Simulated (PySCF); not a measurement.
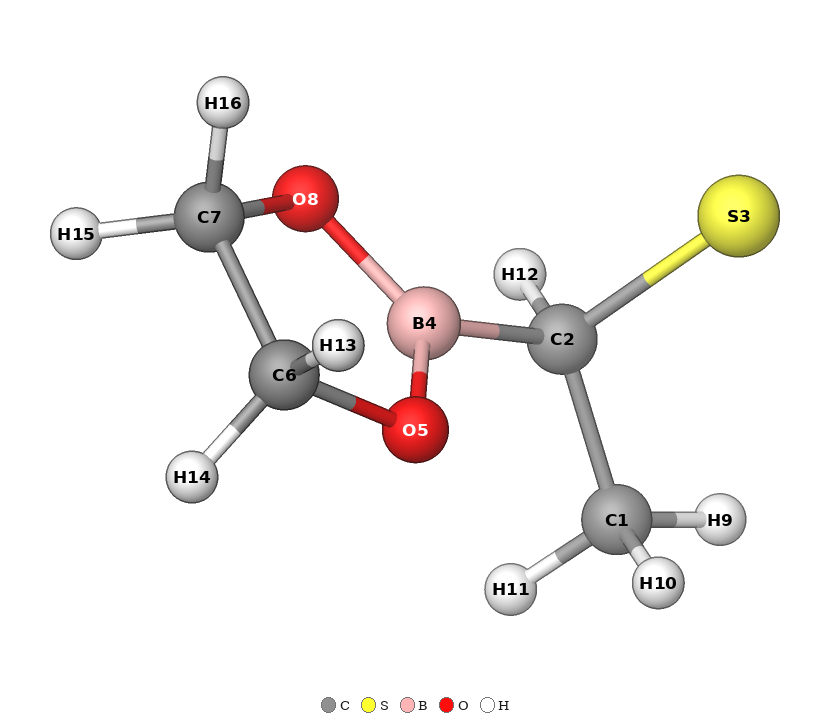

Charge 0, doublet. The geometry was computed by an optimisation with GFN2-xTB. No frequency run is at hand to confirm it as a minimum. Level of theory: UKS B3LYP, pcH-1 on B C H O S, non-relativistic (PySCF 2.14.0). The run warned: orbitally degenerate or nearly so: second-order g, spin-orbit hyperfine and D do not apply. Fermi-contact and spin-dipolar terms alone, no spin-orbit part.

> Which nucleus has the largest dipolar (anisotropic) hyperfine coupling?

33S at S3: principal values −86.2, −85.1, 171.3 MHz.

List the isotropic and dipolar parts for the nuclei with the largest dipolar parts, one of each equivalent set.

```csv
atom,isotope,a_iso (MHz),dipolar part (MHz)
S3,33S,13.6,"−86.2, −85.1, 171.3"
C2,13C,−10.1,"−5.6, −4.2, 9.8"
H12,1H,85.0,"−5.9, −2.0, 7.9"
B4,11B,47.3,"−3.4, −2.2, 5.6"
H9,1H,1.5,"−2.6, −2.5, 5.1"
H10,1H,0.8,"−2.5, −2.3, 4.8"
O5,17O,−1.3,"−3.0, 1.2, 1.8"
H11,1H,−2.5,"−1.6, −1.4, 2.9"
```

The geometry is semi-empirical. Around B such bond lengths and angles can be off by a tenth of an ångström or more and by several degrees, and values that hang on the shape move with them.

Timing: the PySCF run behind this (16 atoms in its input) took 75 s of wall time on one thread of Arm Neoverse V2, with a peak memory of 1.1 GiB. The host was shared with other jobs.
